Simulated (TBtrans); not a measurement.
# Electron transmission: alkanedithiol-2 between two Pt chains

The transmission of alkanedithiol-2 between two Pt chains, at zero bias (PBE in SIESTA and TBtrans, DZP basis). The grey steps count the channels that the perfect lead has open at each energy, the most that could pass. Where they leave the plot they lie above its upper end. The atoms stand where they were built, without relaxation. Spin–orbit coupling is left out. Both spins are treated alike.

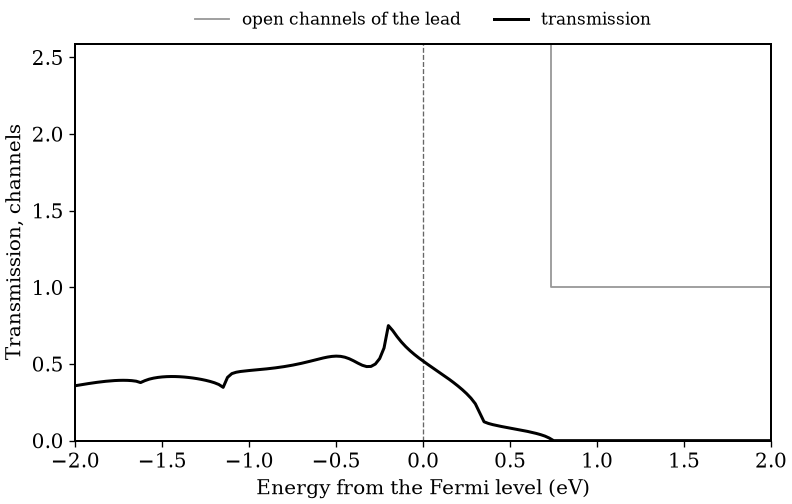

At the Fermi level the lead offers four channels for each spin, of which 0.519 gets through. That makes a conductance of 0.519 G₀ (G₀ = 2e²/h). The leads are straight, evenly spaced chains, which a free chain of such atoms needn't be. Semilocal functionals put molecular levels too close to the Fermi level, which as a rule makes such conductances too large.

Values given without a source come from calculations.

Measured cost: 2.5 s on 4 MPI ranks of Arm Neoverse V2, shared host (TBtrans, transmission, PBE, H2Pt6CS, 20 atoms, k-mesh 1×1×2, basis DZP, transverse mesh 1×1). The earlier runs whose files it reads are not counted.
